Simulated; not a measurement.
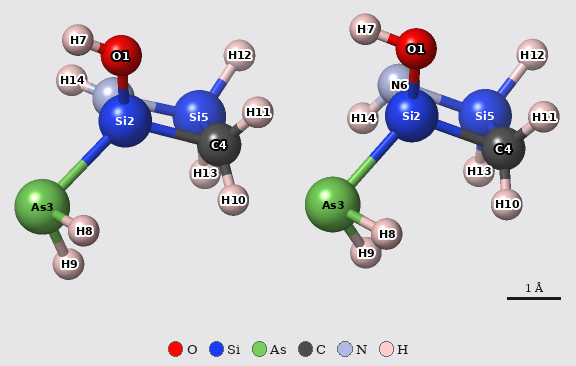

Two geometries of CH₈AsNOSi₂, drawn at one scale. One is the start of a relaxation, the other its converged end. Style: ball-and-stick. Shown from a free direction.

Theory: RHF/def2-SVP. Set-up: no spin polarisation; force threshold 0.015 eV/Å; at most 40 steps.

Which of the two is the end point?

The left one is the relaxed one. The run was meant to prepare an end point of a later path (inversion) calculation, from a guessed geometry; whether the relaxed structure still is that end point isn't judged here. The largest move after the best rigid fit is that of H14, 0.74 Å. By element the largest moves are H 0.74 Å, N 0.26 Å, O 0.21 Å, Si 0.13 Å, C 0.11 Å, As 0.08 Å. Among the contacts that change: O1–H7 1.035 → 0.944 Å, C4–Si5 1.819 → 1.902 Å, Si2–N6 1.813 → 1.735 Å, As3–H9 1.580 → 1.508 Å. Among the angles between lasting bonds that change: Si2–N6–H14 106.2° → 132.0°, Si5–N6–H14 107.4° → 131.3°, Si2–O1–H7 102.2° → 121.3°. After 13 accepted moves (14 points after the start) the energy has fallen by 126.7 kJ/mol. Largest force component: 3 eV/Å at the start, 0.0055 eV/Å at the end. The line search rejected the trial step at point 9 of the run, counted from 0. The run took 49 s on 2 threads of Intel(R) Xeon(R) Platinum 8488C (Sapphire Rapids), on a shared host, peak memory 0.49 GiB.

Limits of the set-up: Hartree-Fock leaves out electron correlation.
